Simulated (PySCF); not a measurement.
## Geometry relaxation of N₂H₄ (charge +1) (part 2 of 2)

N₂H₄, charge +1, multiplicity 2; B3LYP/6-31G*, UKS (PySCF 2.14.0). The atoms were displaced at random from an optimised geometry. The geometry is that of the parent species in another charge or spin state.

Geometry of the input (Å):
```
N  -0.1243  -0.6888  0.1858
N  0.4438  0.6028  0.0827
H  -1.0636  -0.7546  -0.1851
H  0.4202  -1.3314  -0.3176
H  0.1380  1.0994  -0.7017
H  0.2266  1.0943  0.9666
```

### The program's output, continued
```
----------------------------------------------
cycle 9: E = -111.574167384  dE = -1.8515e-06  norm(grad) = 0.000443161
Step    8 : Displace = 1.633e-03/2.163e-03 (rms/max) Trust = 3.000e-01 (=) Grad = 1.809e-04/2.593e-04 (rms/max) E (change) = -111.5741673837 (-1.851e-06) Quality = 1.312
Hessian Eigenvalues: 9.43818e-03 1.86485e-02 5.00000e-02 ... 5.14873e-01 6.22769e-01 7.00096e-01

Geometry optimization cycle 10
Cartesian coordinates (Angstrom)
 Atom        New coordinates             dX        dY        dZ
   N  -0.212850  -0.616741  -0.020744   -0.000893  0.000207  0.001005
   N   0.226616   0.623715   0.031220    0.000658 -0.000298 -0.000796
   H  -0.870162  -0.866741  -0.757096    0.000970  0.000127 -0.000751
   H   0.340103  -1.346576   0.425037   -0.000085 -0.000042 -0.000081
   H  -0.327497   1.352794  -0.414369   -0.000732 -0.000080  0.000963
   H   0.884249   0.875205   0.766710    0.000079  0.000083 -0.000344
converged SCF energy = -111.574168458432  <S^2> = 0.75351475  2S+1 = 2.0035117
--------------- SecondOrderUKS_Scanner gradients ---------------
         x                y                z
0 N     0.0000889146     0.0001033426    -0.0001435144
1 N    -0.0000046060    -0.0001944088     0.0002298600
2 H    -0.0000774955     0.0000532777    -0.0000407871
3 H     0.0000462569    -0.0001921111     0.0001315457
4 H    -0.0001081517     0.0001458711    -0.0001295171
5 H     0.0000550722     0.0000840280    -0.0000475766
----------------------------------------------
cycle 10: E = -111.574168458  dE = -1.07474e-06  norm(grad) = 0.000508723
Step    9 : Displace = 1.001e-03/1.448e-03 (rms/max) Trust = 3.000e-01 (=) Grad = 2.077e-04/3.011e-04 (rms/max) E (change) = -111.5741684584 (-1.075e-06) Quality = 1.557
Hessian Eigenvalues: 7.68941e-03 1.05495e-02 5.00000e-02 ... 5.14970e-01 6.15878e-01 7.08507e-01

Geometry optimization cycle 11
Cartesian coordinates (Angstrom)
 Atom        New coordinates             dX        dY        dZ
   N  -0.214559  -0.616303  -0.018949   -0.001710  0.000439  0.001795
   N   0.227879   0.623325   0.029614    0.001263 -0.000390 -0.001605
   H  -0.869223  -0.866921  -0.757545    0.000939 -0.000181 -0.000449
   H   0.340370  -1.346118   0.424457    0.000267  0.000457 -0.000581
   H  -0.327846   1.352732  -0.413466   -0.000349 -0.000062  0.000903
   H   0.883836   0.874940   0.766642   -0.000413 -0.000265 -0.000068
converged SCF energy = -111.574169638293  <S^2> = 0.75350779  2S+1 = 2.0035047
--------------- SecondOrderUKS_Scanner gradients ---------------
         x                y                z
0 N     0.0000250967     0.0001907152    -0.0000264558
1 N     0.0000164277    -0.0002742140     0.0001098774
2 H    -0.0000303732     0.0000416364    -0.0000649071
3 H     0.0000589040    -0.0001447291     0.0000864361
4 H    -0.0001000835     0.0001184570    -0.0000730153
5 H     0.0000300181     0.0000681215    -0.0000319383
----------------------------------------------
cycle 11: E = -111.574169638  dE = -1.17986e-06  norm(grad) = 0.000447142
Step   10 : Displace = 1.503e-03/2.524e-03 (rms/max) Trust = 3.000e-01 (=) Grad = 1.825e-04/2.959e-04 (rms/max) E (change) = -111.5741696383 (-1.180e-06) Quality = 1.240
Hessian Eigenvalues: 7.21716e-03 1.03019e-02 5.00000e-02 ... 5.14915e-01 5.59259e-01 7.12378e-01

Geometry optimization cycle 12
Cartesian coordinates (Angstrom)
 Atom        New coordinates             dX        dY        dZ
   N  -0.215092  -0.616137  -0.018453   -0.000532  0.000166  0.000496
   N   0.228327   0.623294   0.029019    0.000449 -0.000032 -0.000595
   H  -0.869359  -0.867193  -0.757224   -0.000137 -0.000272  0.000321
   H   0.340634  -1.345718   0.424092    0.000263  0.000401 -0.000365
   H  -0.327468   1.352764  -0.413607    0.000378  0.000032 -0.000140
   H   0.883415   0.874645   0.766924   -0.000421 -0.000295  0.000282
converged SCF energy = -111.574169887003  <S^2> = 0.75350571  2S+1 = 2.0035026
--------------- SecondOrderUKS_Scanner gradients ---------------
         x                y                z
0 N    -0.0000005523     0.0000840331     0.0000085155
1 N     0.0000032697    -0.0001107440     0.0000317092
2 H    -0.0000040458     0.0000135644    -0.0000296650
3 H     0.0000251693    -0.0000486616     0.0000246854
4 H    -0.0000344939     0.0000394576    -0.0000230281
5 H     0.0000106513     0.0000223403    -0.0000122217
----------------------------------------------
cycle 12: E = -111.574169887  dE = -2.4871e-07  norm(grad) = 0.000170719
```

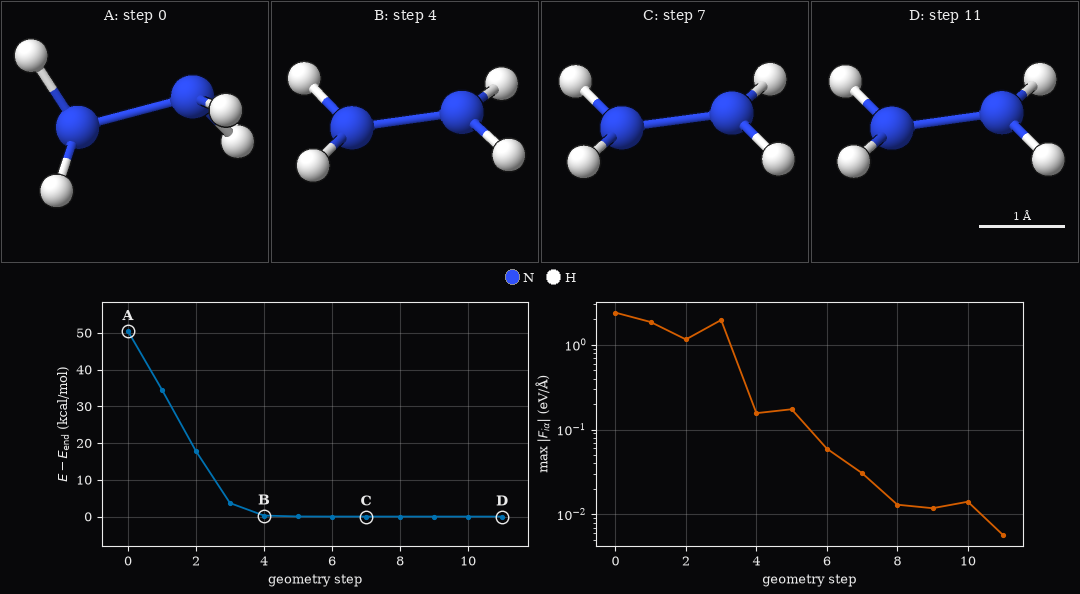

Fig. 1: Frames of the relaxation (ball-and-stick view, seen at a tilt) above the curves, on which the letters mark them (steps are counted from 0).

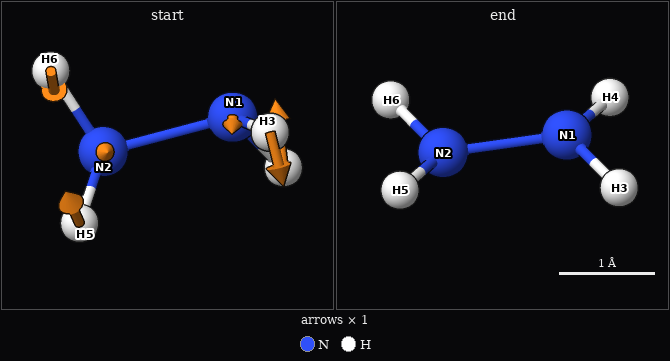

Fig. 2: Before (left) and after (right) the relaxation, at one scale (ball-and-stick view, seen at a tilt). The orange arrows give the displacements, at true length. After 11 geometry steps the energy has fallen by 50.5 kcal/mol. Largest force component: 2.4 eV/Å at the start, 0.0057 eV/Å at the end. The atom that moves furthest after the best rigid fit is H4 (0.75 Å). Largest moves by element: H 0.75 Å, N 0.23 Å. Among the contacts that change: N1–N2 1.415 → 1.317 Å, N1–H4 0.981 → 1.018 Å, N2–H6 1.034 → 1.018 Å, N1–H3 1.012 → 1.018 Å. Among the angles that change: H3–N1–H4 106.5° → 119.3°, N1–N2–H6 106.7° → 118.4°, N2–N1–H4 109.7° → 118.3°. (Atoms are counted from 1 in the order of the input.)

```
Step   11 : Displace = 5.910e-04/7.201e-04 (rms/max) Trust = 3.000e-01 (=) Grad = 6.970e-05/1.152e-04 (rms/max) E (change) = -111.5741698870 (-2.487e-07) Quality = 1.244
Hessian Eigenvalues: 7.21716e-03 1.03019e-02 5.00000e-02 ... 5.14915e-01 5.59259e-01 7.12378e-01
Converged! =D

converged: True
N          -0.21509150       -0.61613681       -0.01845310
N           0.22832749        0.62329362        0.02901890
H          -0.86935943       -0.86719335       -0.75722392
H           0.34063387       -1.34571766        0.42409200
H          -0.32746843        1.35276396       -0.41360653
H           0.88341513        0.87464519        0.76692371

WARN: HOMO -0.171438709158865 >= LUMO -0.171438709158865

converged SCF energy = -111.574169887002  <S^2> = 0.75350551  2S+1 = 2.0035024
total energy: -111.57416989 hartree
frequencies (1/cm) [ 418.6  573.6  581.4 1055.4 1416.8 1425.7 1638.  1723.5 3504.7 3523.3
 3630.2 3648.2]
temperature 298.1500 [K]
pressure 101325.00 [Pa]
Rotational constants [GHz] 157.90141 28.82070 24.57931
Symmetry number 2
Zero-point energy (ZPE) 0.05272 [Eh]   138404.225 [J/mol]
                           tot       elec      trans        rot        vib
Entropy [J/mol/K]       238.171      5.763    151.987     72.071      8.349
Cv [J/mol/K]             42.460      0.000     12.472     12.472     17.516
Cp [J/mol/K]             50.774      0.000     20.786     12.472     17.516
Internal energy [J/mol]                      3718.434   3718.434 140203.399
Internal energy [Eh]   -111.51794  -111.57417
Enthalpy [J/mol]                             6197.391   3718.434 140203.399
Enthalpy [Eh]          -111.51699
Gibbs free energy [J/mol]                  -39117.629 -17769.643 137714.093
Gibbs free energy [Eh] -111.54404
```

### Trajectory as extended XYZ (Å, eV, eV/Å), 12 frames, from step=0 to step=11
```
6
Properties=species:S:1:pos:R:3:forces:R:3 step=0 energy=-3033.89932
N    -0.1243   -0.6888    0.1858   -0.4377   1.9529  -0.1684
N     0.4438    0.6028    0.0827   -1.0319  -1.6689   2.3982
H    -1.0636   -0.7546   -0.1851   -0.6460   0.3791  -0.8977
H     0.4202   -1.3314   -0.3176    1.8932  -2.3370   0.2790
H     0.1380    1.0994   -0.7017   -1.4268   1.4499  -1.7459
H     0.2266    1.0943    0.9666    1.6491   0.2240   0.1349
6
Properties=species:S:1:pos:R:3:forces:R:3 step=1 energy=-3034.59086
N    -0.1301   -0.6971    0.1536   -0.3225   1.8582  -0.8228
N     0.3943    0.6080    0.1061   -1.2179  -1.3847  -0.0724
H    -1.0594   -0.7253   -0.2881    0.2816  -0.0635  -0.4910
H     0.4550   -1.4402   -0.2382    0.6638  -0.3408   1.1031
H     0.0389    1.1377   -0.6922   -0.5777   0.3270   0.1823
H     0.3418    1.1386    0.9896    1.1726  -0.3964   0.1009
6
Properties=species:S:1:pos:R:3:forces:R:3 step=2 energy=-3035.31571
N    -0.1618   -0.6624    0.1123   -0.1642   0.6986  -1.0598
N     0.3386    0.5961    0.0889   -1.1575  -0.2443  -0.7455
H    -1.0308   -0.7246   -0.4405    0.4895  -0.2994  -0.1131
H     0.4776   -1.4633   -0.0581   -0.0403   0.3729   1.0639
H    -0.0965    1.1887   -0.6440    0.0023  -0.0846   0.7752
H     0.5133    1.0871    0.9721    0.8701  -0.4432   0.0793
6
Properties=species:S:1:pos:R:3:forces:R:3 step=3 energy=-3035.92872
N    -0.1952   -0.6162    0.0264   -0.3096  -1.8226  -0.2917
N     0.2600    0.5969    0.0523   -0.0268   1.9631  -0.3940
H    -0.9709   -0.8074   -0.6130    0.2298   0.0113  -0.0175
H     0.4352   -1.4182    0.2200   -0.3403   0.6620   0.2985
H    -0.2211    1.2994   -0.5353    0.1475  -0.4258   0.4598
H     0.7326    0.9672    0.8803    0.2995  -0.3880  -0.0551
6
Properties=species:S:1:pos:R:3:forces:R:3 step=4 energy=-3036.07634
N    -0.2127   -0.6189   -0.0141    0.1234  -0.0244   0.0864
N     0.2311    0.6224    0.0340    0.0125   0.0062   0.0200
H    -0.9090   -0.8694   -0.7113   -0.0149   0.0996  -0.1186
H     0.3686   -1.3635    0.3742   -0.0416   0.1563   0.0697
H    -0.2847    1.3542   -0.4513   -0.1150  -0.0927  -0.0028
H     0.8472    0.8969    0.7993    0.0356  -0.1450  -0.0548
6
Properties=species:S:1:pos:R:3:forces:R:3 step=5 energy=-3036.08658
N    -0.2109   -0.6148   -0.0229   -0.0821  -0.1738   0.0027
N     0.2237    0.6225    0.0322    0.1207   0.1554   0.0368
H    -0.8782   -0.8654   -0.7488   -0.0036  -0.0240  -0.0254
H     0.3459   -1.3395    0.4232   -0.0056  -0.0679   0.0067
H    -0.3202    1.3506   -0.4230   -0.0361   0.0606  -0.0106
H     0.8802    0.8683    0.7701    0.0067   0.0497  -0.0104
6
Properties=species:S:1:pos:R:3:forces:R:3 step=6 energy=-3036.08757
N    -0.2113   -0.6169   -0.0230   -0.0166   0.0479   0.0079
N     0.2250    0.6246    0.0325    0.0235  -0.0596   0.0029
H    -0.8750   -0.8680   -0.7525    0.0003   0.0006  -0.0172
H     0.3420   -1.3438    0.4242    0.0168  -0.0403   0.0150
H    -0.3228    1.3528   -0.4192   -0.0280   0.0331  -0.0094
H     0.8825    0.8729    0.7688    0.0040   0.0183   0.0007
6
Properties=species:S:1:pos:R:3:forces:R:3 step=7 energy=-3036.08771
N    -0.2114   -0.6170   -0.0225   -0.0075   0.0265   0.0118
N     0.2254    0.6244    0.0325    0.0084  -0.0306  -0.0078
H    -0.8729   -0.8674   -0.7547    0.0033   0.0006  -0.0080
H     0.3408   -1.3458    0.4247    0.0063  -0.0079   0.0021
H    -0.3250    1.3530   -0.4171   -0.0089   0.0074   0.0017
H     0.8835    0.8745    0.7679   -0.0015   0.0039   0.0003
6
Properties=species:S:1:pos:R:3:forces:R:3 step=8 energy=-3036.08776
N    -0.2120   -0.6169   -0.0217   -0.0058   0.0044   0.0105
N     0.2260    0.6240    0.0320    0.0019  -0.0022  -0.0130
H    -0.8711   -0.8669   -0.7563    0.0045  -0.0018  -0.0009
H     0.3402   -1.3465    0.4251    0.0000   0.0065  -0.0052
H    -0.3268    1.3529   -0.4153    0.0022  -0.0043   0.0064
H     0.8842    0.8751    0.7671   -0.0028  -0.0025   0.0022
6
Properties=species:S:1:pos:R:3:forces:R:3 step=9 energy=-3036.08779
N    -0.2129   -0.6167   -0.0207   -0.0046  -0.0053   0.0074
N     0.2266    0.6237    0.0312    0.0002   0.0100  -0.0118
H    -0.8702   -0.8667   -0.7571    0.0040  -0.0027   0.0021
H     0.3401   -1.3466    0.4250   -0.0024   0.0099  -0.0068
H    -0.3275    1.3528   -0.4144    0.0056  -0.0075   0.0067
H     0.8842    0.8752    0.7667   -0.0028  -0.0043   0.0024
6
Properties=species:S:1:pos:R:3:forces:R:3 step=10 energy=-3036.08783
N    -0.2146   -0.6163   -0.0189   -0.0013  -0.0098   0.0014
N     0.2279    0.6233    0.0296   -0.0008   0.0141  -0.0056
H    -0.8692   -0.8669   -0.7575    0.0016  -0.0021   0.0033
H     0.3404   -1.3461    0.4245   -0.0030   0.0074  -0.0044
H    -0.3278    1.3527   -0.4135    0.0051  -0.0061   0.0038
H     0.8838    0.8749    0.7666   -0.0015  -0.0035   0.0016
6
Properties=species:S:1:pos:R:3:forces:R:3 step=11 energy=-3036.08783
N    -0.2151   -0.6161   -0.0185    0.0000  -0.0043  -0.0004
N     0.2283    0.6233    0.0290   -0.0002   0.0057  -0.0016
H    -0.8694   -0.8672   -0.7572    0.0002  -0.0007   0.0015
H     0.3406   -1.3457    0.4241   -0.0013   0.0025  -0.0013
H    -0.3275    1.3528   -0.4136    0.0018  -0.0020   0.0012
H     0.8834    0.8746    0.7669   -0.0005  -0.0011   0.0006
```

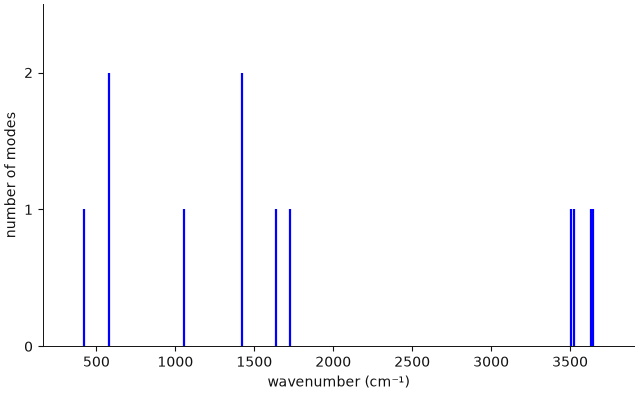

Fig. 3: Harmonic vibrational wavenumbers from the force constants; neighbouring modes closer than 15 cm⁻¹ are counted in one stick. 12 modes from 419 to 3648 cm⁻¹, none imaginary.

### Key numbers

| quantity | value |
| --- | --- |
| outcome | converged |
| total energy | −111.574170 hartree |
| basis functions | 36 |
| ⟨S²⟩ | 0.754 |
| zero-point energy | 0.052715 hartree |
| wavenumbers, lowest and highest | 419 and 3648 cm⁻¹ |
| hardware | 1 thread of Arm Neoverse V1, 24 GiB of memory available, shared host |
| wall time | 2.2 min |
| peak memory | 0.72 GiB |

### Notes

Also noted for this run: dipole of an ion depends on the origin.
